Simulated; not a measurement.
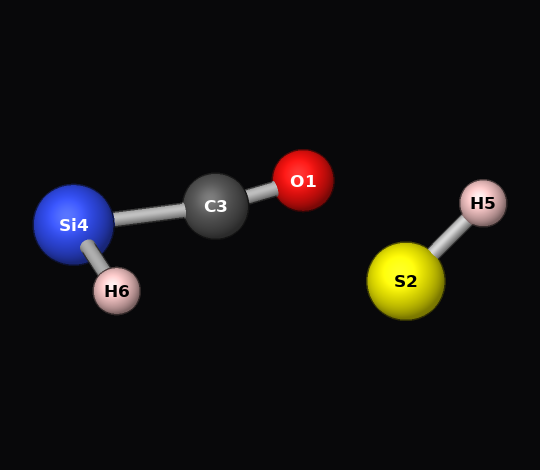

The questions are on Mulliken charges. Computed geometry: PBE-D4/def2-SVP optimisation. No frequency run is at hand to confirm it as a minimum. Properties computed with RKS PBE-D4/def2-SVP.

Give the Mulliken charges atom by atom.

| atom | value (e) |
| --- | --- |
| O1 | −0.02 |
| S2 | −0.16 |
| C3 | 0.00 |
| Si4 | 0.14 |
| H5 | 0.07 |
| H6 | −0.03 |

Mulliken values depend strongly on the basis set and can even reverse the polarity of a bond.

Cost: the run behind this (6 atoms in its input) took 15 s (wall time) on 2 threads of Arm Neoverse V2. The host was shared, so the time is rough. The program was a development build.
